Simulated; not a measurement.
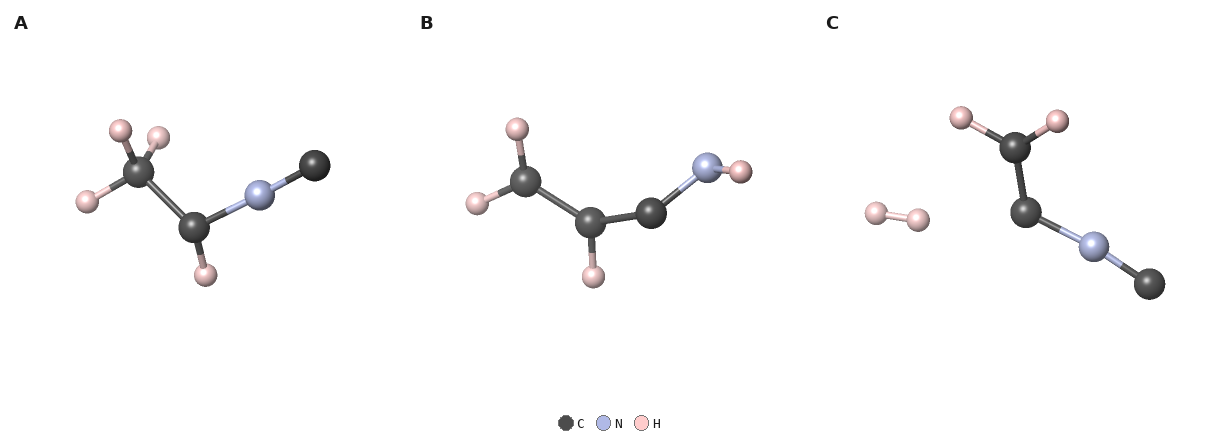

3 stationary structures of one formula. State: charge −1, singlet. Geometries: PBE-D4/def2-SVPD. Electronic energies: PBE-D4/def2-SVPD, without zero-point energy. No frequency run is at hand to confirm each as a minimum. Each is one conformer, not always the lowest.

Rank them by energy, lowest first.

Answer. A is lowest (C1); B lies 20.0 kJ/mol above it (C1), C lies 118.2 kJ/mol above it (Cs).

Timing: 3 timed runs behind this (inputs of 8 atoms) took 15 to 75 s of wall time each, on 2 threads of Arm Neoverse V1. The hosts were shared, so the times are rough. The program was a development build.
